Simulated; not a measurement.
## Single-point calculation of TbCo5

The run: single-point calculation of TbCo5 (P6/mmm, 6 atoms in the cell). Method and program: DFT PBE, scalar-relativistic, plane waves, PAW.

The run did not end well. It belongs to a series of runs on one base structure; here: ferrimagnetic in the cell, signs +-----.

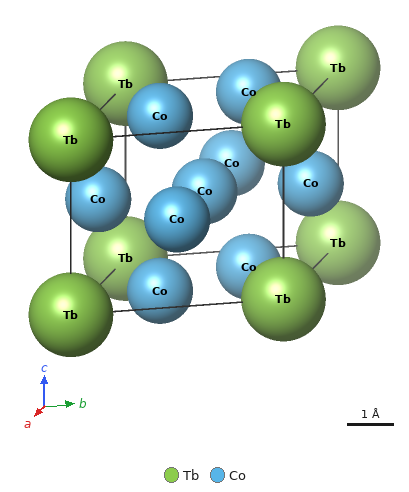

**Figure 1.** The input geometry (spheres-only view of the cell of the calculation, seen slightly off an axis). An atom can appear more than once, as a periodic image.

### Input file
```yaml
crystal:
  lattice:
    - [4.8614491123, 0.0, 0.0]
    - [-2.4307245561, 4.2101384304, 0.0]
    - [0.0, 0.0, 3.9936843738]
  atoms:
    - { symbol: Tb, position: [0.0, 0.0, 0.0], spin: 6.0 }
    - { symbol: Co, position: [0.3333333333, 0.6666666667, 0.0], spin: -1.5 }
    - { symbol: Co, position: [0.6666666667, 0.3333333333, 0.0], spin: -1.5 }
    - { symbol: Co, position: [0.5, 0.0, 0.5], spin: -1.5 }
    - { symbol: Co, position: [0.5, 0.5, 0.5], spin: -1.5 }
    - { symbol: Co, position: [0.0, 0.5, 0.5], spin: -1.5 }
basis:
  ecutwfc: 420
  ecutrho_ratio: 4
kpoints:
  mp_grid: { grid: [8, 8, 8] }
hamiltonian:
  xc: pbe
scf:
  occupations: { method: gaussian, width: 0.05 }
output:
  forces: true
  stress: true
  eigenvalues: true
  populations: true
  write_density: true
  write_potential: true
  elf: true
  volumetric_format: npy
magnetization:
  spin_polarized: true
```

Machine: 4 threads of Arm Neoverse V2, 24 GiB of memory available, shared host.

Launch command:
```bash
dft run input.yaml --threads 4 --pin off --max-ram 7168MiB --backend cpu --events-out ev --progress --plain --runs-dir out
```

### The program's output
```
Tb: projections on atomic orbitals take those of the free atom [Kr 4d10] 4f9 5s2 5p6 5d0 6s2, of charge +0.00 (hamiltonian.pseudopotentials.projection_atoms); the dataset's partial waves leave at most 4.5e-4 of an orbital's norm unspanned inside its sphere
Engine: dft, aarch64-unknown-linux-gnu
Pseudopotentials: kind: paw
Pseudopotential: Tb, paw, valence charge 19, recommended cutoff 420 eV (normal), Tb.paw
Pseudopotential: Co, paw, valence charge 17, recommended cutoff 420 eV (normal), Co.paw
Functional definition: PBE
  parameter kappa = 0.804
  parameter beta = 0.06672455060314922
  exchange = pbe_x(kappa = kappa, mu = beta*pi^2/3)
  correlation = pbe_c(beta = beta)
Crystal: 6 atoms, lattice volume = 81.740 Å³
Basis set: ecut = 420 eV, 1639 PW (Γ), exchange–correlation on 72×72×54 points (8 copies of the dense FFT grid, shifted against one another)
Bands: 71, of which v1, the nominal top of the filled ones, is band 52 counted from 1 (51 counted from 0)
Symmetry: 24 space group operations
Space group: P6/mmm (ITA 191), of the structure as read, at distance tolerance 4.3e-5 Å
Magnetic group: BNS 191.233 (UNI 1463), of the structure as read, at distance tolerance 4.3e-5 Å
k-points: 50 of 512
Non-local potential: Tb, projectors of the file, l = 0: 3, l = 1: 2, l = 2: 2, l = 3: 3
Non-local potential: Co, projectors of the file, l = 0: 3, l = 1: 2, l = 2: 3, l = 3: 1
PAW form: soft (Blöchl's): semilocal exchange-correlation on the pseudo side does not see the compensation charge
PAW one-centre angular grid: Tb, 590 points (default); XC on 64 Gauss nodes
PAW one-centre angular grid: Co, 590 points (default); XC on 64 Gauss nodes
Initial density: superposition of atomic densities (chi_scale 0.1, normalization cell)
Starting moments: Σ|m| = 13.5 μB on 6 of 6 sites
Initial wavefunctions: pseudopotential atomic-orbital guess
Functional: x = pbe(κ = 0.804, μ = 0.2195149727645171), c = pbe(β = 0.06672455060314922)
SCF iter   1: F=—  HF=-35572.923339 eV  |F-HF|=—  |Δ(HF+E_count)|=         —  Δρ=9.00e-2 (↑9.00e-2 ↓3.97e-2)  dr2=5.97e0  dr2_m=1.40e0  M=-1.893 μB ∫|m|=14.309 μB  β_m=0.30  ethr=3.10e-3  ⟨swp⟩=5.0  Hψ=22308  notcnv=0  defer=309
Mixer restart at iter 1: flushing history
preconditioner: auto → Kerker (q_TF=auto, 2.840 Å⁻¹)  [metal: Δε(μ)=0.002 eV  Ē_g=8.185 eV  σ=0.050 eV  W_gap=0.03  n_scr=26 (ndim 8)  ℏωp=32.3 eV  f_vac=0.000  D(μ)=22.18/eV (n_scr^D=476)]
spin=Collinear: Kerker preconditioning applied to the charge; magnetization (m = ρ↑ − ρ↓) channel mixes plain (no charge-response kernel on spin).
SCF iter   2: F=—  HF=-35571.215539 eV  |F-HF|=—  |Δ(HF+E_count)|=    1.71e0  Δρ=4.30e-2 (↑3.55e-2 ↓4.30e-2)  dr2=1.71e0  dr2_m=9.24e-1  M=-1.787 μB ∫|m|=14.409 μB  β_m=0.41  ethr=3.10e-3  ⟨swp⟩=3.1  Hψ=12068  notcnv=0  defer=837
SCF iter   3: F=—  HF=-35573.003823 eV  |F-HF|=—  |Δ(HF+E_count)|=    1.79e0  Δρ=3.55e-2 (↑1.33e-2 ↓3.55e-2)  dr2=1.94e0  dr2_m=3.19e-1  M=-1.477 μB ∫|m|=14.335 μB  β_m=0.71  ethr=1.64e-3  ⟨swp⟩=2.6  Hψ=8832  notcnv=0  defer=839
SCF iter   4: F=—  HF=-35575.150391 eV  |F-HF|=—  |Δ(HF+E_count)|=    2.15e0  Δρ=2.47e-2 (↑2.47e-2 ↓1.97e-2)  dr2=2.04e0  dr2_m=5.93e-2  M=-0.713 μB ∫|m|=14.103 μB  β_m=0.85  ethr=1.64e-3  ⟨swp⟩=3.1  Hψ=12702  notcnv=0  defer=812
SCF iter   5: F=—  HF=-35574.863570 eV  |F-HF|=—  |Δ(HF+E_count)|=   2.87e-1  Δρ=2.79e-2 (↑2.79e-2 ↓1.16e-2)  dr2=6.70e-1  dr2_m=8.66e-2  M=-0.645 μB ∫|m|=14.293 μB  β_m=0.75  ethr=1.64e-3  ⟨swp⟩=3.1  Hψ=13041  notcnv=0  defer=929
SCF iter   6: F=—  HF=-35574.883428 eV  |F-HF|=—  |Δ(HF+E_count)|=   1.99e-2  Δρ=1.79e-2 (↑1.79e-2 ↓6.21e-3)  dr2=2.49e-1  dr2_m=3.68e-2  M=-0.670 μB ∫|m|=14.346 μB  β_m=0.88  ethr=6.44e-4  ⟨swp⟩=2.7  Hψ=11064  notcnv=0  defer=922
SCF iter   7: F=—  HF=-35575.138816 eV  |F-HF|=—  |Δ(HF+E_count)|=         —  Δρ=7.71e-3 (↑8.97e-4 ↓7.71e-3)  dr2=1.21e-2  dr2_m=1.16e-2  M=-0.712 μB ∫|m|=14.369 μB  β_m=1.00  ethr=2.39e-4  ⟨swp⟩=2.5  Hψ=11434  notcnv=0  defer=923
Mixer restart at iter 7: flushing history
SCF iter   8: F=—  HF=-35574.933574 eV  |F-HF|=—  |Δ(HF+E_count)|=   2.05e-1  Δρ=6.16e-3 (↑6.16e-3 ↓3.40e-3)  dr2=3.89e-2  dr2_m=7.42e-3  M=-0.820 μB ∫|m|=14.447 μB  β_m=0.88  ethr=4.81e-5  ⟨swp⟩=2.5  Hψ=11538  notcnv=0  defer=922
SCF iter   9: F=—  HF=-35574.948597 eV  |F-HF|=—  |Δ(HF+E_count)|=   1.50e-2  Δρ=5.96e-3 (↑4.63e-3 ↓5.96e-3)  dr2=4.37e-2  dr2_m=1.65e-3  M=-0.844 μB ∫|m|=14.448 μB  β_m=0.75  ethr=3.74e-5  ⟨swp⟩=2.5  Hψ=13960  notcnv=0  defer=927
SCF iter  10: F=—  HF=-35574.940293 eV  |F-HF|=—  |Δ(HF+E_count)|=   8.30e-3  Δρ=2.96e-3 (↑2.96e-3 ↓2.09e-3)  dr2=1.27e-2  dr2_m=1.48e-3  M=-0.867 μB ∫|m|=14.459 μB  β_m=0.79  ethr=3.74e-5  ⟨swp⟩=2.5  Hψ=13533  notcnv=0  defer=948
SCF iter  11: F=—  HF=-35574.941185 eV  |F-HF|=—  |Δ(HF+E_count)|=   8.92e-4  Δρ=1.24e-3 (↑9.85e-4 ↓1.24e-3)  dr2=2.28e-3  dr2_m=1.48e-4  M=-0.872 μB ∫|m|=14.444 μB  β_m=0.69  ethr=1.23e-5  ⟨swp⟩=2.0  Hψ=11226  notcnv=0  defer=959
SCF iter  12: F=—  HF=-35574.940868 eV  |F-HF|=—  |Δ(HF+E_count)|=   3.17e-4  Δρ=7.95e-4 (↑7.95e-4 ↓4.36e-4)  dr2=7.33e-4  dr2_m=5.90e-5  M=-0.879 μB ∫|m|=14.439 μB  β_m=0.70  ethr=2.19e-6  ⟨swp⟩=2.0  Hψ=12062  notcnv=0  defer=954
SCF iter  13: F=—  HF=-35574.940849 eV  |F-HF|=—  |Δ(HF+E_count)|=   1.88e-5  Δρ=2.58e-4 (↑1.97e-4 ↓2.58e-4)  dr2=1.29e-4  dr2_m=8.80e-6  M=-0.878 μB ∫|m|=14.437 μB  β_m=0.73  ethr=7.05e-7  ⟨swp⟩=2.0  Hψ=9203  notcnv=0  defer=950
SCF iter  14: F=—  HF=-35574.940863 eV  |F-HF|=—  |Δ(HF+E_count)|=   1.35e-5  Δρ=9.25e-5 (↑8.59e-5 ↓9.25e-5)  dr2=1.31e-5  dr2_m=1.39e-6  M=-0.877 μB ∫|m|=14.434 μB  β_m=0.66  ethr=1.24e-7  ⟨swp⟩=2.0  Hψ=10610  notcnv=0  defer=952
SCF iter  15: F=—  HF=-35574.940857 eV  |F-HF|=—  |Δ(HF+E_count)|=   5.29e-6  Δρ=6.71e-5 (↑6.71e-5 ↓6.22e-5)  dr2=7.33e-6  dr2_m=1.02e-6  M=-0.877 μB ∫|m|=14.433 μB  β_m=0.83  ethr=1.26e-8  ⟨swp⟩=2.0  Hψ=10012  notcnv=0  defer=949
SCF iter  16: F=—  HF=-35575.222684 eV  |F-HF|=—  |Δ(HF+E_count)|=         —  Δρ=7.81e-3 (↑4.31e-4 ↓7.81e-3)  dr2=6.96e-3  dr2_m=1.16e-2  M=-0.876 μB ∫|m|=14.421 μB  β_m=1.00  ethr=7.05e-9  ⟨swp⟩=2.2  Hψ=9395  notcnv=0  defer=949
Mixer restart at iter 16: flushing history
SCF iter  17: F=—  HF=-35574.918861 eV  |F-HF|=—  |Δ(HF+E_count)|=   3.04e-1  Δρ=6.58e-4 (↑6.43e-4 ↓6.58e-4)  dr2=4.36e-4  dr2_m=6.87e-5  M=-0.877 μB ∫|m|=14.419 μB  β_m=0.83  ethr=4.81e-5  ⟨swp⟩=2.0  Hψ=10560  notcnv=0  defer=954
SCF iter  18: F=—  HF=-35574.919113 eV  |F-HF|=—  |Δ(HF+E_count)|=   2.52e-4  Δρ=8.05e-4 (↑6.61e-4 ↓8.05e-4)  dr2=1.19e-3  dr2_m=9.15e-5  M=-0.865 μB ∫|m|=14.412 μB  β_m=0.83  ethr=4.20e-7  ⟨swp⟩=3.0  Hψ=12394  notcnv=0  defer=952
SCF iter  19: F=—  HF=-35574.918746 eV  |F-HF|=—  |Δ(HF+E_count)|=         —  Δρ=3.69e-4 (↑1.60e-4 ↓3.69e-4)  dr2=1.28e-4  dr2_m=2.80e-5  M=-0.868 μB ∫|m|=14.415 μB  ethr=4.20e-7  ⟨swp⟩=2.6  Hψ=10984  notcnv=0  defer=941
Mixer restart at iter 19: flushing history
SCF iter  20: F=—  HF=-35574.940858 eV  |F-HF|=—  |Δ(HF+E_count)|=         —  Δρ=1.79e-5 (↑1.77e-5 ↓1.79e-5)  dr2=5.49e-7  dr2_m=7.28e-8  M=-0.877 μB ∫|m|=14.432 μB  β_m=0.83  ethr=7.05e-9  ⟨swp⟩=3.6  Hψ=13203  notcnv=0  defer=888
SCF iter  21: F=—  HF=-35574.940859 eV  |F-HF|=—  |Δ(HF+E_count)|=   3.19e-7  Δρ=3.55e-5 (↑3.55e-5 ↓2.27e-5)  dr2=1.47e-6  dr2_m=8.14e-8  M=-0.877 μB ∫|m|=14.432 μB  β_m=0.83  ethr=5.27e-10  ⟨swp⟩=2.0  Hψ=13238  notcnv=0  defer=888
SCF iter  22: F=—  HF=-35574.940859 eV  |F-HF|=—  |Δ(HF+E_count)|=   9.30e-9  Δρ=1.11e-5 (↑4.50e-6 ↓1.11e-5)  dr2=7.27e-8  dr2_m=1.88e-8  M=-0.877 μB ∫|m|=14.432 μB  β_m=0.92  ethr=5.27e-10  ⟨swp⟩=2.0  Hψ=12124  notcnv=0  defer=888
SCF iter  23: F=—  HF=-35574.940859 eV  |F-HF|=—  |Δ(HF+E_count)|=   1.49e-7  Δρ=9.58e-6 (↑7.51e-6 ↓9.58e-6)  dr2=1.43e-7  dr2_m=6.95e-9  M=-0.877 μB ∫|m|=14.432 μB  β_m=0.70  ethr=6.99e-11  ⟨swp⟩=2.2  Hψ=12211  notcnv=0  defer=888
SCF iter  24: F=—  HF=-35574.940859 eV  |F-HF|=—  |Δ(HF+E_count)|=   3.23e-8  Δρ=2.89e-6 (↑2.89e-6 ↓2.16e-6)  dr2=4.27e-9  dr2_m=2.73e-9  M=-0.877 μB ∫|m|=14.432 μB  β_m=0.70  ethr=6.99e-11  ⟨swp⟩=2.6  Hψ=10612  notcnv=0  defer=888
SCF iter  25: F=—  HF=-35574.940859 eV  |F-HF|=—  |Δ(HF+E_count)|=   3.99e-9  Δρ=5.37e-6 (↑5.37e-6 ↓1.45e-6)  dr2=1.99e-8  dr2_m=4.70e-9  M=-0.877 μB ∫|m|=14.432 μB  β_m=0.70  ethr=4.10e-12  ⟨swp⟩=2.0  Hψ=12064  notcnv=0  defer=888
SCF iter  26: F=—  HF=-35574.940859 eV  |F-HF|=—  |Δ(HF+E_count)|=   3.90e-9  Δρ=3.23e-6 (↑3.23e-6 ↓1.83e-6)  dr2=1.07e-8  dr2_m=1.24e-9  M=-0.877 μB ∫|m|=14.432 μB  β_m=0.60  ethr=4.10e-12  ⟨swp⟩=2.0  Hψ=12077  notcnv=0  defer=888
SCF iter  27: F=—  HF=-35574.940859 eV  |F-HF|=—  |Δ(HF+E_count)|=  7.71e-10  Δρ=4.65e-7 (↑3.87e-7 ↓4.65e-7)  dr2=3.67e-10  dr2_m=3.51e-11  M=-0.877 μB ∫|m|=14.432 μB  β_m=0.80  ethr=4.10e-12  ⟨swp⟩=2.0  Hψ=12255  notcnv=0  defer=888
SCF iter  28: F=-35574.940859 eV  HF=-35574.940859 eV  |F-HF|=1.59e-8  |Δ(HF+E_count)|=  4.15e-10  Δρ=3.45e-6 (↑3.45e-6 ↓2.77e-6)  dr2=1.69e-8  dr2_m=3.13e-9  M=-0.877 μB ∫|m|=14.432 μB  ethr=1.00e-12  ⟨swp⟩=11.2  Hψ=42169  notcnv=0
SCF 1 converged in 28 iterations: F = -35574.940859 eV  dr2 = 1.69e-8
  greatest PAW one-centre occupation: 1.001 electrons in one spin orbital (limit 2), on the Co atom at site 2 (counted from 0), in its partial waves of l = 1
Symmetry: 12 space group operations
k-points: 65 of 512
Initial density: read from a saved state, or passed on in memory by an earlier SCF of this step, an earlier step, the calling program or the single point that the run made first
Starting moments: Σ|m| = 13.5 μB on 6 of 6 sites; this step starts from the density that it was given
Initial wavefunctions: those read from a saved state, or passed on in memory by an earlier step or the calling program
iter 1 solved again at ethr=1.62e-11 eV; its pass at ethr=9.62e-7 eV (dr2=1.69e-8 eV) is discarded
SCF iter   1: F=—  HF=-35574.940859 eV  |F-HF|=—  |Δ(HF+E_count)|=         —  Δρ=3.45e-6 (↑3.45e-6 ↓2.77e-6)  dr2=1.69e-8  dr2_m=3.13e-9  M=-0.877 μB ∫|m|=14.432 μB  ethr=1.62e-11  ⟨swp⟩=1.0  Hψ=35404  notcnv=0
preconditioner: auto → Kerker (q_TF=auto, 2.840 Å⁻¹)  [metal: Δε(μ)=0.003 eV  Ē_g=8.352 eV  σ=0.050 eV  W_gap=0.03  n_scr=26 (ndim 8)  ℏωp=32.3 eV  f_vac=0.000  D(μ)=22.21/eV (n_scr^D=476)]
spin=Collinear: Kerker preconditioning applied to the charge; magnetization (m = ρ↑ − ρ↓) channel mixes plain (no charge-response kernel on spin).
SCF iter   2: F=—  HF=-35574.978615 eV  |F-HF|=—  |Δ(HF+E_count)|=   3.78e-2  Δρ=1.53e-3 (↑1.53e-3 ↓7.61e-4)  dr2=2.96e-3  dr2_m=2.46e-4  M=-0.878 μB ∫|m|=14.459 μB  ethr=9.62e-7  ⟨swp⟩=1.6  Hψ=33326  notcnv=0
SCF iter   3: F=—  HF=-35574.978705 eV  |F-HF|=—  |Δ(HF+E_count)|=   8.97e-5  Δρ=1.99e-3 (↑8.42e-4 ↓1.99e-3)  dr2=3.99e-3  dr2_m=8.84e-4  M=-0.926 μB ∫|m|=14.456 μB  ethr=9.62e-7  ⟨swp⟩=1.6  Hψ=21868  notcnv=0
SCF iter   4: F=—  HF=-35574.978606 eV  |F-HF|=—  |Δ(HF+E_count)|=   9.83e-5  Δρ=3.79e-4 (↑2.20e-4 ↓3.79e-4)  dr2=1.73e-4  dr2_m=3.26e-5  M=-0.904 μB ∫|m|=14.461 μB  ethr=9.62e-7  ⟨swp⟩=1.0  Hψ=18980  notcnv=0
SCF iter   5: F=—  HF=-35574.978602 eV  |F-HF|=—  |Δ(HF+E_count)|=   4.47e-6  Δρ=1.35e-5 (↑1.15e-5 ↓1.35e-5)  dr2=2.34e-7  dr2_m=6.54e-8  M=-0.898 μB ∫|m|=14.461 μB  ethr=2.88e-7  ⟨swp⟩=1.0  Hψ=18980  notcnv=0
SCF iter   6: F=-35574.978602 eV  HF=-35574.978602 eV  |F-HF|=4.66e-10  |Δ(HF+E_count)|=   4.70e-9  Δρ=5.24e-7 (↑4.53e-7 ↓5.24e-7)  dr2=2.92e-10  dr2_m=1.03e-10  M=-0.898 μB ∫|m|=14.461 μB  ethr=9.62e-11  ⟨swp⟩=1.8  Hψ=19500  notcnv=0
SCF iter   7: F=-35574.978602 eV  HF=-35574.978602 eV  |F-HF|=4.07e-10  |Δ(HF+E_count)|=  2.91e-11  Δρ=5.25e-7 (↑4.50e-7 ↓5.25e-7)  dr2=2.76e-10  dr2_m=1.05e-10  M=-0.898 μB ∫|m|=14.461 μB  ethr=1.00e-12  ⟨swp⟩=1.9  Hψ=30384  notcnv=0
SCF 2 converged in 7 iterations: F = -35574.978602 eV  dr2 = 2.76e-10
iter 1 solved again at ethr=1.00e-12 eV; its pass at ethr=3.10e-3 eV (dr2=2.67e-10 eV) is discarded
SCF iter   1: F=—  HF=-35574.978602 eV  |F-HF|=—  |Δ(HF+E_count)|=         —  Δρ=5.25e-7 (↑4.51e-7 ↓5.25e-7)  dr2=2.76e-10  dr2_m=1.05e-10  M=-0.898 μB ∫|m|=14.461 μB  β_m=0.30  ethr=1.00e-12  ⟨swp⟩=2.6  Hψ=33006  notcnv=0
preconditioner: auto → Kerker (q_TF=auto, 2.840 Å⁻¹)  [metal: Δε(μ)=0.004 eV  Ē_g=8.361 eV  σ=0.050 eV  W_gap=0.05  n_scr=26 (ndim 8)  ℏωp=32.3 eV  f_vac=0.000  D(μ)=11.95/eV (n_scr^D=186)]
spin=Collinear: Kerker preconditioning applied to the charge; magnetization (m = ρ↑ − ρ↓) channel mixes plain (no charge-response kernel on spin).
SCF iter   2: F=-35574.978602 eV  HF=-35574.978602 eV  |F-HF|=9.65e-9  |Δ(HF+E_count)|=  2.11e-10  Δρ=2.68e-6 (↑1.82e-6 ↓2.68e-6)  dr2=9.70e-9  dr2_m=1.59e-9  M=-0.898 μB ∫|m|=14.461 μB  ethr=1.00e-12  ⟨swp⟩=8.1  Hψ=48875  notcnv=0
SCF 3 converged in 2 iterations: F = -35574.978602 eV  dr2 = 9.70e-9
Symmetry: 4 space group operations
k-points: 150 of 512
iter 1 solved again at ethr=9.32e-12 eV; its pass at ethr=9.62e-7 eV (dr2=9.70e-9 eV) is discarded
SCF iter   1: F=—  HF=-35574.978602 eV  |F-HF|=—  |Δ(HF+E_count)|=         —  Δρ=2.68e-6 (↑1.82e-6 ↓2.68e-6)  dr2=9.70e-9  dr2_m=1.59e-9  M=-0.898 μB ∫|m|=14.461 μB  ethr=9.32e-12  ⟨swp⟩=1.0  Hψ=81684  notcnv=0
spin=Collinear: Kerker preconditioning applied to the charge; magnetization (m = ρ↑ − ρ↓) channel mixes plain (no charge-response kernel on spin).
SCF iter   2: F=—  HF=-35574.978617 eV  |F-HF|=—  |Δ(HF+E_count)|=   1.47e-5  Δρ=1.41e-3 (↑9.43e-4 ↓1.41e-3)  dr2=2.55e-3  dr2_m=4.85e-4  M=-0.876 μB ∫|m|=14.466 μB  ethr=9.62e-7  ⟨swp⟩=2.0  Hψ=69243  notcnv=0
SCF iter   3: F=—  HF=-35574.978556 eV  |F-HF|=—  |Δ(HF+E_count)|=   6.05e-5  Δρ=1.07e-4 (↑1.07e-4 ↓1.00e-4)  dr2=1.85e-5  dr2_m=3.33e-6  M=-0.898 μB ∫|m|=14.462 μB  ethr=9.62e-7  ⟨swp⟩=1.0  Hψ=43801  notcnv=0
```

### Outcome

- outcome: stopped at the time limit
- space group (tolerance 0.01 Å): P6/mmm (191)
- wall time: 5.4 min (CPU time 21 min)
- peak memory: 5 GiB

### What went wrong

The run was cut off by its time limit, so the output is incomplete.
